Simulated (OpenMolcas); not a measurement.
Single-point calculation, with input and output: GeBNH6 (part 1 of 2)

The run: single-point calculation of GeBNH6. Method and program: MC-PDFT (tPBE)/6-31G* (OpenMolcas 26.06).

A bond length was changed on purpose from its optimised value.

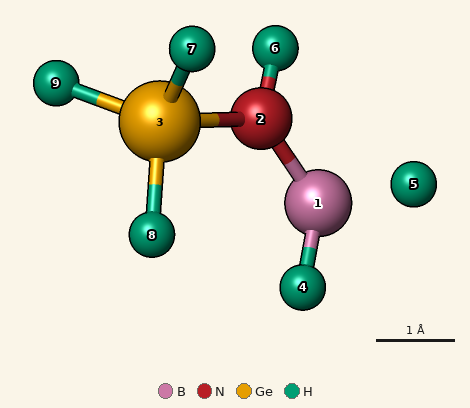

Fig. 1: The input geometry (ball-and-stick view, seen at a tilt; atoms are numbered from 1 in the order of the input). Sticks mark near contacts. Bond lengths as drawn: B–H 1.20 Å, B–N 1.39 Å, Ge–H 1.53 to 1.54 Å, Ge–N 1.85 Å and H–N 1.01 Å.

Input file
```
* BGeH6N MC-PDFT
>>> EXPORT MOLCAS_PRINT=2
&GATEWAY
BasLib=$CurrDir
Coord=input.xyz
Basis=6-31Gs
Group=NoSym
&SEWARD
&RASSCF
FileOrb=$CurrDir/step2.RasOrb
Spin=1
Nactel=2 0 0
Inactive=24
Ras2=2
OrbListing=Nothing
&MCPDFT
KSDFT=T:PBE
```

File input.xyz
```
9

B     -0.686444     0.120733    -0.906941
N      0.164256     0.178333     0.193259
Ge     0.852756    -1.270167     1.122559
H     -1.030344    -0.949467    -1.325041
H     -1.249100     1.647000    -1.674800
H      0.441456     1.089633     0.528459
H      2.389156    -1.223567     1.060859
H      0.302456    -2.523967     0.440559
H      0.404856    -1.184767     2.591659
```

Run on 1 thread of Intel Xeon @ 2.50GHz (Skylake/Cascade Lake), 176 GiB of memory available, shared host.

Command:
```bash
export MOLCAS_MEM=1860
pymolcas step7.inp > step7.log
```

Output
```
--- Start Module: gateway ---

                                              &GATEWAY

                       available to each process: 1.9 GB of memory, 1 thread

 Basis Set     1 Label: B.6-31GS
 Basis set is read from library:.
 basistype.tbl is not found

 Basis Set     2 Label: N.6-31GS
 Basis set is read from library:.
 basistype.tbl is not found

 Basis Set     3 Label: GE.6-31GS
 Basis set is read from library:.
 basistype.tbl is not found

 Basis Set     4 Label: H.6-31GS
 Basis set is read from library:.
 basistype.tbl is not found

++    Symmetry information:
      ---------------------

                    Character Table for C1

                             E
                    a        1  x, y, xy, Rz, z, xz, Ry, yz, Rx, I
--

++    Basis set information:
      ----------------------

      Basis set label: B.6-31GS.........

      Electronic valence basis set:
      ------------------
      Associated Effective Charge   5.000000 au
      Associated Actual Charge      5.000000 au
      Nuclear Model: Point charge

      Shell  nPrim  nBasis  Cartesian Spherical Contaminant
         s      10       3        X
         p       4       2        X
         d       1       1                 X

      Basis set label: N.6-31GS.........

      Electronic valence basis set:
      ------------------
      Associated Effective Charge   7.000000 au
      Associated Actual Charge      7.000000 au
      Nuclear Model: Point charge

      Shell  nPrim  nBasis  Cartesian Spherical Contaminant
         s      10       3        X
         p       4       2        X
         d       1       1                 X

      Basis set label: GE.6-31GS.........

      Electronic valence basis set:
      ------------------
      Associated Effective Charge  32.000000 au
      Associated Actual Charge     32.000000 au
      Nuclear Model: Point charge

      Shell  nPrim  nBasis  Cartesian Spherical Contaminant
         s      22       5        X
         p      16       4        X
         d       5       3                 X

      Basis set label: H.6-31GS.........

      Electronic valence basis set:
      ------------------
      Associated Effective Charge   1.000000 au
      Associated Actual Charge      1.000000 au
      Nuclear Model: Point charge

      Shell  nPrim  nBasis  Cartesian Spherical Contaminant
         s       4       2        X
--

++    Molecular structure info:
      -------------------------

                    ************************************************
                    **** Cartesian Coordinates / bohr, angstrom ****
                    ************************************************

     Center  Label                x              y              z                     x              y              z
        1      B1              -1.297191       0.228152      -1.713870             -0.686444       0.120733      -0.906941
        2      N2               0.310399       0.337001       0.365207              0.164256       0.178333       0.193259
        3      GE3              1.611475      -2.400268       2.121329              0.852756      -1.270167       1.122559
        4      H4              -1.947068      -1.794233      -2.503965             -1.030344      -0.949467      -1.325041
        5      H5              -2.360457       3.112379      -3.164913             -1.249100       1.647000      -1.674800
        6      H6               0.834231       2.059108       0.998643              0.441456       1.089633       0.528459
        7      H7               4.514851      -2.312207       2.004733              2.389156      -1.223567       1.060859
        8      H8               0.571559      -4.769606       0.832536              0.302456      -2.523967       0.440559
        9      H9               0.765067      -2.238885       4.897526              0.404856      -1.184767       2.591659

                    ***************************************
                    *    InterNuclear Distances / bohr    *
                    ***************************************

               1 B1            2 N2            3 GE3           4 H4            5 H5            6 H6
    1 B1       0.000000
    2 N2       2.630352        0.000000
    3 GE3      5.484313        3.502771        0.000000
    4 H4       2.266413        4.227346        5.867184        0.000000
    5 H5       3.399239        5.224743        8.608709        4.968157        0.000000
    6 H6       3.905520        1.908218        4.663750        5.903568        5.352626        0.000000
    7 H7       7.352636        5.232949        2.907050        7.896394       10.169623        5.802376
    8 H8       5.912191        5.134592        2.890706        5.131137        9.311391        6.835783
    9 H9       7.351853        5.232956        2.906840        7.895280       10.168965        5.803345

               7 H7            8 H8            9 H9
    7 H7       0.000000
    8 H8       4.791911        0.000000
    9 H9       4.736507        4.792300        0.000000

                    *******************************************
                    *    InterNuclear Distances / angstrom    *
                    *******************************************

               1 B1            2 N2            3 GE3           4 H4            5 H5            6 H6
    1 B1       0.000000
    2 N2       1.391923        0.000000
    3 GE3      2.902173        1.853587        0.000000
    4 H4       1.199334        2.237015        3.104780        0.000000
    5 H5       1.798800        2.764815        4.555533        2.629035        0.000000
    6 H6       2.066712        1.009785        2.467950        3.124034        2.832488        0.000000
    7 H7       3.890848        2.769158        1.538344        4.178592        5.381532        3.070485
    8 H8       3.128597        2.717109        1.529696        2.715281        4.927376        3.617341
    9 H9       3.890433        2.769161        1.538234        4.178002        5.381185        3.070998

               7 H7            8 H8            9 H9
    7 H7       0.000000
    8 H8       2.535770        0.000000
    9 H9       2.506452        2.535976        0.000000

                    **************************************
                    *    Valence Bond Angles / degree    *
                    **************************************
                          Atom centers                 Phi
                      2 N2       1 B1       4 H4       119.19
                      1 B1       2 N2       6 H6       117.87
                      7 H7       3 GE3      8 H8       111.48
                      7 H7       3 GE3      9 H9       109.11
                      8 H8       3 GE3      9 H9       111.50

           ***************************************************************
           *              Valence Dihedral Angles / degree               *
           ***************************************************************
                    Atom centers                       Phi1     Phi2     Theta
           4 H4       1 B1       2 N2       6 H6        119.19   117.87   179.98
--

            Nuclear Potential Energy            175.84352230 au

--- Stop Module: gateway /rc=_RC_ALL_IS_WELL_ ---

--- Start Module: seward ---

                                              &SEWARD

                       available to each process: 1.9 GB of memory, 1 thread

               SEWARD will generate:
                  Multipole Moment integrals up to order  2
                  Kinetic Energy integrals
                  Nuclear Attraction integrals (point charge)
                  One-Electron Hamiltonian integrals
                  Velocity integrals
                  Orbital angular momentum around (  1.0629  -1.6783   1.3921 )
                  Velocity quadrupole around (  1.0629  -1.6783   1.3921 )
                  Two-Electron Repulsion integrals

                   Integrals are discarded if absolute value <: 1.00E-14
                   Integral cutoff threshold is set to       <: 1.00E-16

            Nuclear Potential Energy            175.84352230 au

      Basis set specifications :
      Symmetry species         a
      Basis functions           72

--- Stop Module: seward /rc=_RC_ALL_IS_WELL_ ---
--- Module seward spent 2 seconds ---

--- Start Module: rasscf ---

                                              &RASSCF

                       available to each process: 1.9 GB of memory, 1 thread

      Header of the ONEINT file:
      --------------------------

      OrdInt status: non-squared

      Cartesian coordinates in angstrom:
      -----------------------------------------------------
      No.  Label        X            Y            Z
      -----------------------------------------------------
       1   B1        -0.68644400   0.12073300  -0.90694100
       2   N2         0.16425600   0.17833300   0.19325900
       3   GE3        0.85275600  -1.27016700   1.12255900
       4   H4        -1.03034400  -0.94946700  -1.32504100
       5   H5        -1.24910000   1.64700000  -1.67480000
       6   H6         0.44145600   1.08963300   0.52845900
       7   H7         2.38915600  -1.22356700   1.06085900
       8   H8         0.30245600  -2.52396700   0.44055900
       9   H9         0.40485600  -1.18476700   2.59165900
      -----------------------------------------------------
      Nuclear repulsion energy =  175.84352230

++    Wave function specifications:
      -----------------------------

      Number of closed shell electrons          48
      Number of electrons in active shells       2
      Max number of holes in RAS1 space          0
      Max nr of electrons in RAS3 space          0
      Number of inactive orbitals               24
      Number of active orbitals                  2
      Number of secondary orbitals              46
      Spin quantum number                      0.0
      State symmetry                             1
--

++    Orbital specifications:
      -----------------------

      Symmetry species                           1
                                                 a
      Frozen orbitals                            0
      Inactive orbitals                         24
      Active orbitals                            2
      RAS1 orbitals                              0
      RAS2 orbitals                              2
      RAS3 orbitals                              0
      Secondary orbitals                        46
      Deleted orbitals                           0
      Number of basis functions                 72
--

++    CI expansion specifications:
      ----------------------------

      Number of CSFs                             3
      Number of spin combinations                3
      Number of determinants                     4
      Number of root(s) required                 1
      Root chosen for geometry opt.              1
      CI root used                               1

      highest root included in the CI            1
      max. size of the explicit Hamiltonian      3
--

++    Optimization specifications:
      ----------------------------

      RASSCF algorithm: Conventional
      Maximum number of macro iterations       200
      Maximum number of SX iterations          100
      Threshold for RASSCF energy            1.000E-08
      Threshold for max MO rotation          1.000E-01
      Threshold for max BLB element          1.000E-04
      Level shift parameter                  5.000E-01
      Make Quasi-Newton update
--
```

Run time: the OpenMolcas run behind this (9 atoms in its input) took 7.5 s on one thread of Intel Xeon Platinum 8259CL (Skylake/Cascade Lake). The machine was shared with other jobs.
